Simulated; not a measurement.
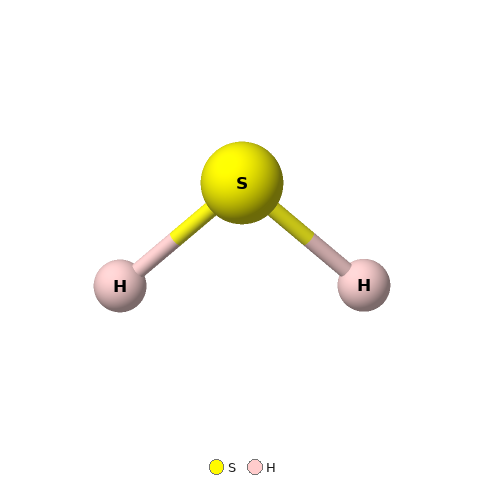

Rendered structure (ball-and-stick style). Every bond is drawn as one stick, whatever its order.

The geometry was computed by an optimisation with PBE0-D4/def2-TZVP.

> What is the molecular formula?

H₂S, 3 atoms: 2 hydrogen and 1 sulfur.

> How many bonds of each kind are drawn?

2 S–H. Sticks follow a distance rule.

> Which point group does it belong to?

C2v.

More results for the same structure follow; atom numbers are the same in all pictures, views and colours differ.

### Shape

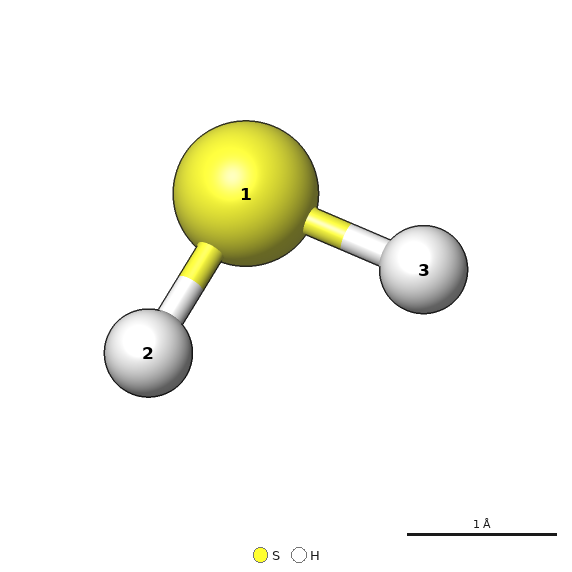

Numbered structure.

> What is the geometry at S1?

S1 has 2 neighbours (H2 at 1.34, H3 at 1.34 Å); the arrangement is bent.

### Dipole moment

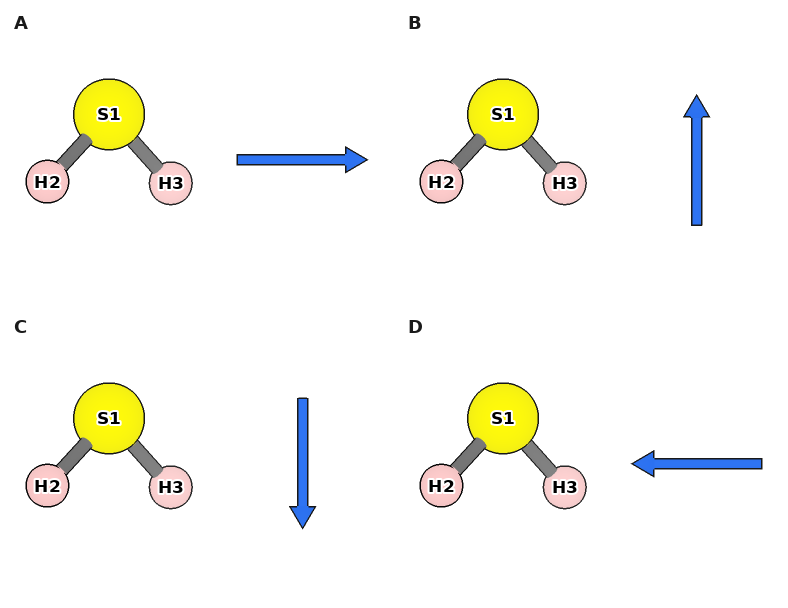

The same molecule four times, each with an arrow. Method: RKS PBE0-D4/def2-TZVP.

> Which arrow points along the dipole moment, from the negative to the positive end?

C. The dipole moment is 1.16 D; it points from the side of S1 to the side of H2, H3 (the outermost atoms at the two ends).

### Charges

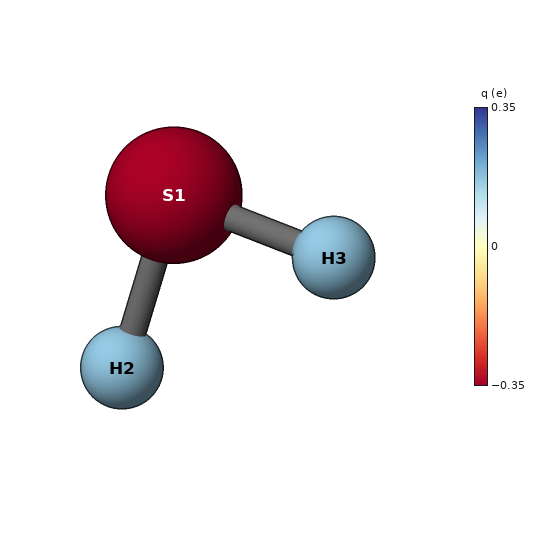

Atoms are coloured by their Mulliken charges. Level of theory: RKS PBE0-D4/def2-TZVP.

List the Mulliken charges.

```
atom  value (e)
  S1      −0.35
  H2       0.17
  H3       0.17
```

### Vibrations

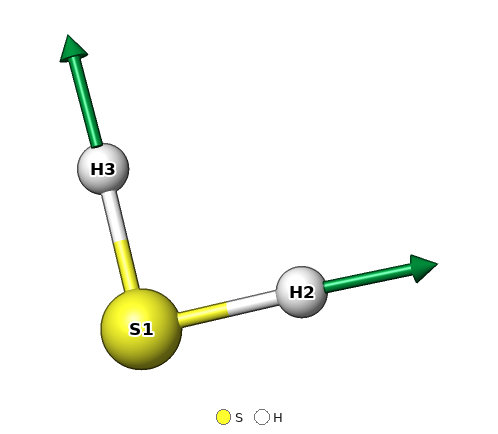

The arrows show one normal mode. Harmonic vibrations computed with RKS PBE0-D4/def2-TZVP at a stationary point of the same level.

> What kind of motion is it?

Mostly in-phase stretching of 2 S–H bonds.

> Estimate its harmonic wavenumber.

2724 cm⁻¹; it is mode 2 of 3 counted from the lowest.

Mulliken values depend strongly on the basis set and can even reverse the polarity of a bond.

Wall time of the runs with 3 atoms in the input: PBE0-D4/def2-TZVP relaxation, 1.1 s; PBE0-D4/def2-TZVP vibrational analysis, 1.6 s. They ran on 2 threads of Intel Xeon Platinum 8259CL. Launch command: `dft run in.yaml --threads 2 --pin off --events-out ev --progress --plain --max-ram 4352MiB`. This isn't a like-for-like benchmark. The hosts were shared with other jobs. The program was a development build.
